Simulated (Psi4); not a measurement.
C2H3S: excited-state calculation

C2H3S, multiplicity 2, SMILES [CH]1CS1, computed with TDDFT (PBE)/6-31G, UKS (Psi4 1.11).

The geometry comes from this level: GFN2-xTB.

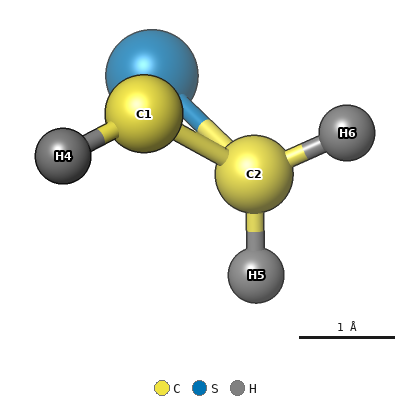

The structure as given in the input (ball-and-stick view, seen at a tilt; atoms are numbered from 1 in the order of the input). Bond lengths as drawn: C–C 1.46 Å, C–H 1.07 to 1.09 Å and C–S 1.72 to 1.83 Å.

### The input (input.inp)
```
memory 1600 MB

molecule system {
  0 2
  C
  C 1 r2
  S 1 r3 2 a3
  H 1 r4 2 a4 3 d4
  H 2 r5 1 a5 4 d5
  H 2 r6 5 a6 1 d6

  r2 = 1.457008
  r3 = 1.715194
  a3 = 69.90797
  r4 = 1.072245
  a4 = 129.41999
  d4 = 118.65659
  r5 = 1.087111
  a5 = 122.08798
  d5 = 13.77863
  r6 = 1.082487
  a6 = 114.11525
  d6 = 153.61407
  symmetry c1
}

set globals {
  basis        6-31G
  reference    uks
  scf_type     cd
  tdscf_states 6
  tdscf_tda    false
}

e_tot = energy('td-pbe')
```

Launch command:
```bash
psi4 input.inp input.out -n 1
```

### The program's output
```
Psi4 1.11 release

   => Loading Basis Set <=

    Name: 6-31G
    Role: ORBITAL
    Keyword: BASIS

         ---------------------------------------------------------
                                   SCF
                              UKS Reference
                        1 Threads,   1525 MiB Core
         ---------------------------------------------------------

  ==> Geometry <==

    Molecular point group: c1
    Full point group: C1

    Geometry (in Angstrom), charge = 0, multiplicity = 2:

       Center              X                  Y                   Z               Mass
    ------------   -----------------  -----------------  -----------------  -----------------
         C           -0.011748346907    -0.858594066026    -0.672495380570    12.000000000000
         C           -0.011748346907    -0.858594066026     0.784512619430    12.000000000000
         S           -0.011748346907     0.752216738161    -0.083276396872    31.972071174400
         H            0.715112469590    -1.255823264235    -1.353371035559     1.007825032230
         H            0.878410553701    -1.095080412948     1.362008650334     1.007825032230
         H           -0.941049341618    -1.066028226982     1.299438667778     1.007825032230

  Running in c1 symmetry.

  Rotational constants: A =      0.85227  B =      0.39490  C =      0.28928 [cm^-1]
  Rotational constants: A =  25550.52005  B =  11838.85455  C =   8672.34219 [MHz]
  Nuclear repulsion =   94.399014446247151

  Charge       = 0
  Multiplicity = 2
  Electrons    = 31
  Nalpha       = 16
  Nbeta        = 15

  ==> Algorithm <==

  SCF Algorithm Type is CD.
  DIIS enabled.
  MOM disabled.
  Fractional occupation disabled.
  Guess Type is SAD.
  Energy threshold   = 1.00e-06
  Density threshold  = 1.00e-06
  Integral threshold = 1.00e-12

  ==> Primary Basis <==

  Basis Set: 6-31G
    Blend: 6-31G
    Number of shells: 23
    Number of basis functions: 37
    Number of Cartesian functions: 37
    Spherical Harmonics?: false
    Max angular momentum: 1

  ==> DFT Potential <==

   => LibXC <=

    Version 7.1.2

   => Composite Functional: PBE <=

    PBE GGA Exchange-Correlation Functional

    Deriv               =              1
    GGA                 =           TRUE
    Meta                =          FALSE

    Exchange Hybrid     =          FALSE
    MP2 Hybrid          =          FALSE

   => Exchange Functionals <=

    1.0000     XC_GGA_X_PBE

   => Correlation Functionals <=

    1.0000     XC_GGA_C_PBE

   => LibXC Density Thresholds  <==

    XC_GGA_C_PBE:  1.00E-12
    XC_GGA_X_PBE:  1.00E-15

   => Molecular Quadrature <=

    Radial Scheme          =       TREUTLER
    Pruning Scheme         =           NONE
    Nuclear Scheme         =       TREUTLER

    Blocking Scheme        =         OCTREE
    BS radius alpha        =              1
    Pruning alpha          =              1
    Radial Points          =             75
    Spherical Points       =            302
    Total Points           =         128908
    Total Blocks           =           1038
    Max Points             =            256
    Max Functions          =             37
    Weights Tolerance      =       1.00E-15

  ==> Integral Setup <==

  ==> CDJK: Cholesky-decomposed J/K Matrices <==

    J tasked:                     Yes
    K tasked:                      No
    wK tasked:                     No
    Integrals threads:              1
    Memory [MiB]:                1018
    Algorithm:                   Core
    Integral Cache:              NONE
    Schwarz Cutoff:             1E-12
    Cholesky tolerance:      1.00E-04
    No. Cholesky vectors:         150

  Cached 100.0% of DFT collocation blocks in 0.123 [GiB].

  Minimum eigenvalue in the overlap matrix is 1.2427863788E-02.
  Reciprocal condition number of the overlap matrix is 2.5607547804E-03.
    Using symmetric orthogonalization.

  ==> Pre-Iterations <==

  SCF Guess: Superposition of Atomic Densities via on-the-fly atomic UHF (no occupation information).

   -------------------------
    Irrep   Nso     Nmo
   -------------------------
     A         37      37
   -------------------------
    Total      37      37
   -------------------------

  ==> Iterations <==

                        Total Energy        Delta E     RMS |[F,P]|

   @UKS iter SAD:  -475.67504386581891   -4.75675e+02   0.00000e+00
   @UKS iter   1:  -475.46148403365578    2.13560e-01   1.94102e-02 DIIS/ADIIS
   @UKS iter   2:  -474.86667755395928    5.94806e-01   2.96993e-02 DIIS/ADIIS
   @UKS iter   3:  -475.75000272478059   -8.83325e-01   2.95724e-03 DIIS/ADIIS
   @UKS iter   4:  -475.75241823115766   -2.41551e-03   2.57200e-03 DIIS/ADIIS
   @UKS iter   5:  -475.75891200458807   -6.49377e-03   3.65799e-04 DIIS/ADIIS
   @UKS iter   6:  -475.75898893534850   -7.69308e-05   2.18668e-04 DIIS/ADIIS
   @UKS iter   7:  -475.75902782162382   -3.88863e-05   2.95494e-05 DIIS
   @UKS iter   8:  -475.75902897671494   -1.15509e-06   3.42523e-06 DIIS
   @UKS iter   9:  -475.75902899535390   -1.86390e-08   1.57123e-06 DIIS
   @UKS iter  10:  -475.75902899802838   -2.67448e-09   1.63280e-07 DIIS
  Energy and wave function converged.

  ==> Post-Iterations <==

   Electrons on quadrature grid:
      Nalpha   =   16.0000027168 ; deviation = 2.717e-06
      Nbeta    =   15.0000024957 ; deviation = 2.496e-06
      Ntotal   =   31.0000052125 ; deviation = 5.212e-06

   @Spin Contamination Metric:   2.169537532E-03
   @S^2 Expected:                7.500000000E-01
   @S^2 Observed:                7.521695375E-01
   @S   Expected:                5.000000000E-01
   @S   Observed:                5.000000000E-01

    Orbital Energies [Eh]
    ---------------------

    Alpha Occupied:

       1A    -88.060759     2A     -9.942849     3A     -9.938944
       4A     -7.694002     5A     -5.716774     6A     -5.712193
       7A     -5.705245     8A     -0.841073     9A     -0.579555
      10A     -0.542082    11A     -0.442138    12A     -0.412177
      13A     -0.316538    14A     -0.303052    15A     -0.250776
      16A     -0.160223

    Alpha Virtual:

      17A     -0.021231    18A      0.048842    19A      0.093930
      20A      0.097900    21A      0.143334    22A      0.204247
      23A      0.312347    24A      0.335816    25A      0.351899
      26A      0.372614    27A      0.486223    28A      0.507779
      29A      0.534079    30A      0.574626    31A      0.621563
      32A      0.706065    33A      0.849174    34A      0.878496
      35A      0.905923    36A      0.996481    37A      1.071916

    Beta Occupied:

       1A    -88.059719     2A     -9.943328     3A     -9.927319
       4A     -7.692974     5A     -5.716188     6A     -5.711245
       7A     -5.702585     8A     -0.832100     9A     -0.576370
      10A     -0.525175    11A     -0.434510    12A     -0.403765
      13A     -0.308097    14A     -0.296206    15A     -0.229645

    Beta Virtual:

      16A     -0.097952    17A     -0.016725    18A      0.059483
      19A      0.096585    20A      0.105663    21A      0.149372
      22A      0.214220    23A      0.318457    24A      0.340158
      25A      0.359358    26A      0.379229    27A      0.493111
      28A      0.526112    29A      0.566717    30A      0.587161
      31A      0.631142    32A      0.717747    33A      0.853932
      34A      0.881966    35A      0.912209    36A      1.018949
      37A      1.075647

    Final Occupation by Irrep:
              A
    DOCC [    15 ]
    SOCC [     1 ]
    NA   [    16 ]
    NB   [    15 ]

  @UKS Final Energy:  -475.75902899802838

   => Energetics <=

    Nuclear Repulsion Energy =             94.3990144462471505
    One-Electron Energy =                -840.7959605146255626
    Two-Electron Energy =                 308.0194301308262084
    DFT Exchange-Correlation Energy =     -37.3815130604761876
    Empirical Dispersion Energy =           0.0000000000000000
    VV10 Nonlocal Energy =                  0.0000000000000000
    Total Energy =                       -475.7590289980283842

  UHF NO Occupations:
  HONO-2 :   14  A 1.9997202
  HONO-1 :   15  A 1.9994869
  HONO-0 :   16  A 1.0000000
  LUNO+0 :   17  A 0.0005131
  LUNO+1 :   18  A 0.0002798
  LUNO+2 :   19  A 0.0001467
  LUNO+3 :   20  A 0.0001177

Computation Completed

Properties will be evaluated at   0.000000,   0.000000,   0.000000 [a0]

Properties computed using the SCF density matrix

 Multipole Moments:

 ------------------------------------------------------------------------------------
     Multipole            Electronic (a.u.)      Nuclear  (a.u.)        Total (a.u.)
 ------------------------------------------------------------------------------------

 L = 1.  Multiply by 2.5417464519 to convert [e a0] to [Debye]
 Dipole X            :         -0.3124633            0.6113641            0.2989008
 Dipole Y            :          2.7337900           -3.1834192           -0.4496292
 Dipole Z            :         -0.9531533            1.2240840            0.2709308
 Magnitude           :                                                    0.6040792

 ------------------------------------------------------------------------------------

	total time  =         10 seconds =       0.17 minutes

******************************************************************************************
**********                               WARNING                                **********
**********       The names of excited state variables changed between 1.5       **********
**********     and 1.6. For a quick solution, remove the symmetry specifier     **********
**********   from the variable name. For full details, see 'Notes on Psivars'   **********
**********                        in the documentation.                         **********
******************************************************************************************

         ---------------------------------------------------------
                         TDSCF excitation energies
         ---------------------------------------------------------

  ==> Options <==

     Residual threshold  : 1.0000e-04
     Initial guess       : denominators
     Reference           : UHF
     Solver type         : RPA (Hamiltonian)

  ==> Requested Excitations <==

      6 singlet states with A symmetry

  ==> Seeking the lowest 6 singlet states with A symmetry

                        Generalized Hamiltonian Solver

  ==> Options <==

    Max number of iterations        = 60
    Eigenvector tolerance           = 1.0000e-04
    Max number of expansion vectors = 1200

  => Iterations <=
                              Max[D[value]]     Max[|R|]   # vectors
  HamiltonianSolver iter   1:   2.14944e-01  1.29147e-01     24
  HamiltonianSolver iter   2:   7.08977e-03  2.62184e-02     30
  HamiltonianSolver iter   3:   2.33406e-04  6.06685e-03     42
  HamiltonianSolver iter   4:   1.12352e-05  1.98856e-03     54
  HamiltonianSolver iter   5:   3.85840e-07  7.29479e-04     66
  HamiltonianSolver iter   6:   2.50814e-08  2.13842e-04     78
  HamiltonianSolver iter   7:   2.37759e-09  4.13550e-05     86      Converged

******************************************************************************************
**********                               WARNING                                **********
**********  Length-gauge rotatory strengths are **NOT** gauge-origin invariant  **********
******************************************************************************************

                                    Excitation Energy         Total Energy        Oscillator Strength             Rotatory Strength
     #   Sym: GS->ES (Trans)        au              eV              au          au (length)    au (velocity)    au (length)    au (velocity)
    ---- -------------------- --------------- --------------- --------------- --------------- --------------- --------------- ---------------
     1        A->A (1 A)       0.13510         3.67628        -475.62393       0.0051          0.0006          0.0229          0.0064
     2        A->A (1 A)       0.14302         3.89183        -475.61601       0.0241          0.0141         -0.1081         -0.0702
     3        A->A (1 A)       0.19480         5.30077        -475.56423       0.0017          0.0033          0.0264          0.0256
     4        A->A (1 A)       0.20289         5.52090        -475.55614       0.0025          0.0038          0.0085          0.0090
     5        A->A (1 A)       0.20899         5.68702        -475.55003       0.0035          0.0058          0.0227          0.0332
     6        A->A (1 A)       0.21279         5.79043        -475.54623       0.0014          0.0049         -0.0059         -0.0102

Contributing excitations and de-excitations
Only contributions with abs(coeff) > 1.00e-01 will be printed:

Excited State    1 (1 A):   0.13510 au   337.25 nm f = 0.0051
Alpha orbitals:
  Sums of squares: Xssq =  6.284116e-01; Yssq =  1.398489e-03; Xssq - Yssq =  6.270131e-01
     16a (a) ->  17a (a)   -0.788610 (62.191%)
Beta orbitals:
  Sums of squares: Xssq =  3.735024e-01; Yssq =  5.155524e-04; Xssq - Yssq =  3.729869e-01
     15a (b) ->  16a (b)   -0.607154 (36.864%)

Excited State    2 (1 A):   0.14302 au   318.58 nm f = 0.0241
Alpha orbitals:
  Sums of squares: Xssq =  3.833378e-01; Yssq =  2.626245e-03; Xssq - Yssq =  3.807116e-01
     16a (a) ->  17a (a)   -0.606679 (36.806%)
Beta orbitals:
  Sums of squares: Xssq =  6.219050e-01; Yssq =  2.616583e-03; Xssq - Yssq =  6.192884e-01
     15a (b) ->  16a (b)    0.778033 (60.534%)

Excited State    3 (1 A):   0.19480 au   233.90 nm f = 0.0017
Alpha orbitals:
  Sums of squares: Xssq =  1.114261e-01; Yssq =  8.505792e-04; Xssq - Yssq =  1.105755e-01
     15a (a) ->  17a (a)   -0.114607 ( 1.313%)
     16a (a) ->  18a (a)   -0.294048 ( 8.646%)
Beta orbitals:
  Sums of squares: Xssq =  8.899058e-01; Yssq =  4.812290e-04; Xssq - Yssq =  8.894245e-01
     13a (b) ->  16a (b)    0.308734 ( 9.532%)
     14a (b) ->  16a (b)   -0.876023 (76.742%)
     15a (b) ->  17a (b)    0.157682 ( 2.486%)

Excited State    4 (1 A):   0.20289 au   224.57 nm f = 0.0025
Alpha orbitals:
  Sums of squares: Xssq =  2.330037e-01; Yssq =  7.469657e-04; Xssq - Yssq =  2.322568e-01
     15a (a) ->  17a (a)    0.238755 ( 5.700%)
     16a (a) ->  18a (a)    0.409915 (16.803%)
Beta orbitals:
  Sums of squares: Xssq =  7.683072e-01; Yssq =  5.639582e-04; Xssq - Yssq =  7.677432e-01
     13a (b) ->  16a (b)   -0.519322 (26.970%)
     14a (b) ->  16a (b)   -0.443070 (19.631%)
     15a (b) ->  17a (b)   -0.546397 (29.855%)

Excited State    5 (1 A):   0.20899 au   218.01 nm f = 0.0035
Alpha orbitals:
  Sums of squares: Xssq =  1.503825e-01; Yssq =  1.041093e-03; Xssq - Yssq =  1.493414e-01
     15a (a) ->  17a (a)    0.322064 (10.373%)
     16a (a) ->  18a (a)   -0.168455 ( 2.838%)
Beta orbitals:
  Sums of squares: Xssq =  8.509235e-01; Yssq =  2.649270e-04; Xssq - Yssq =  8.506586e-01
     13a (b) ->  16a (b)    0.618868 (38.300%)
     14a (b) ->  16a (b)    0.113281 ( 1.283%)
     15a (b) ->  17a (b)   -0.670665 (44.979%)

Excited State    6 (1 A):   0.21279 au   214.12 nm f = 0.0014
Alpha orbitals:
  Sums of squares: Xssq =  7.509676e-01; Yssq =  4.533195e-04; Xssq - Yssq =  7.505143e-01
     15a (a) ->  17a (a)   -0.249843 ( 6.242%)
     16a (a) ->  18a (a)    0.827253 (68.435%)
Beta orbitals:
  Sums of squares: Xssq =  2.502798e-01; Yssq =  7.941385e-04; Xssq - Yssq =  2.494857e-01
     13a (b) ->  16a (b)    0.470932 (22.178%)
     15a (b) ->  17a (b)    0.101680 ( 1.034%)

******************************************************************************************
**********                               WARNING                                **********
**********       The names of excited state variables changed between 1.5       **********
**********     and 1.6. For a quick solution, remove the symmetry specifier     **********
**********   from the variable name. For full details, see 'Notes on Psivars'   **********
**********                        in the documentation.                         **********
******************************************************************************************

    Psi4 run time: 0:00:50.79
```

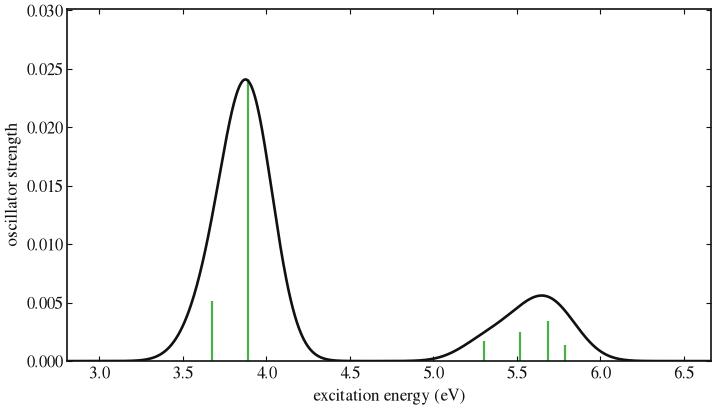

Computed excitations as sticks (degenerate states added up, dark ones marked on the axis), with a Gaussian envelope of 0.35 eV full width at half maximum, scaled to the tallest. Of the 6 states the lowest lies at 3.68 eV (f = 0.005); the strongest line is at 3.89 eV, or 319 nm (f = 0.024).

### Results in brief

| quantity | value |
| --- | --- |
| outcome | converged |
| total energy | −475.759029 hartree |
| basis functions | 37 |
| ⟨S²⟩ | 0.752 |
| dipole moment | 1.54 D |
| lowest excitation | 3.68 eV |
| hardware | 1 thread of Intel Xeon @ 2.50GHz (Skylake/Cascade Lake), 64 GiB of memory available, shared host |
| wall time | 53 s |
| peak memory | 0.35 GiB |
